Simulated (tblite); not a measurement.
## Run report: BF$_{3}$, frequency calculation

BF$_{3}$, SMILES FB(F)F, computed with GFN2-xTB harmonic vibrations, gas phase (tblite 0.8.0).

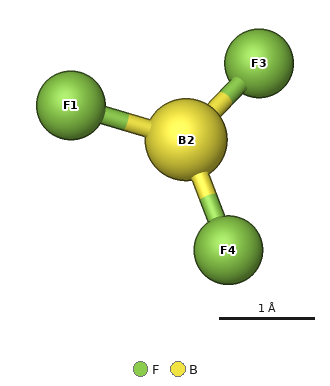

**Figure 1.** The structure as given in the input (ball-and-stick view, seen at a tilt; atoms are numbered from 1 in the order of the input).

Input
```
{"job": {"kind": "ir", "xc": "GFN2-xTB", "basis": "xTB"}, "charge": 0, "multiplicity": 1}
F      1.174811    -0.563352     0.044905
B      0.005117     0.002333    -0.011412
F     -1.069634    -0.728676    -0.051565
F     -0.089827     1.299241    -0.027636
```

The first line tells a small driver script what to run in tblite; the rest is the geometry in Å.

Run on 1 CPU thread, shared host.

Command:
```bash
OMP_NUM_THREADS=1 python <driver script> task.json out
```

What the program printed
```
mode    cm-1     km/mol
  1     403.6     28.19
  2     403.7     28.20
  3     515.8    174.82
  4     865.3      0.00
  5    1397.1    536.54
  6    1397.4    536.49
ZPE 29.805  H(298)-E 42.086  G(298)-E -34.747 kJ/mol  S 257.70 J/(mol K)
```

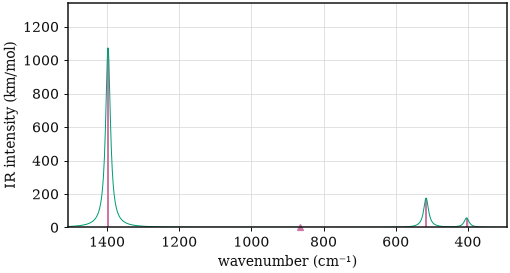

**Figure 2.** Harmonic infrared spectrum, unscaled: sticks (degenerate modes added up, dark ones marked on the axis) with a Lorentzian envelope of 16 cm⁻¹ full width, scaled to the tallest stick. 6 modes from 404 to 1397 cm⁻¹, none imaginary. The strongest line is at 1397 cm⁻¹ (1073 km/mol). All modes, in cm⁻¹ (km/mol): 404 (28), 404 (28), 516 (175), 865 (0.0), 1397 (537), 1397 (536).

Key numbers

```json
{"quantity": "outcome", "value": "converged"}
{"quantity": "total energy", "value": "−423.8042 eV"}
{"quantity": "zero-point energy", "value": "7.1230 kcal/mol"}
{"quantity": "peak memory", "value": "0.19 GiB"}
```

The GFN2-xTB harmonic vibrations run behind this (4 atoms in its input) took 0.1 s (wall time) on one thread of AMD EPYC 7B13. The machine was shared with other jobs.
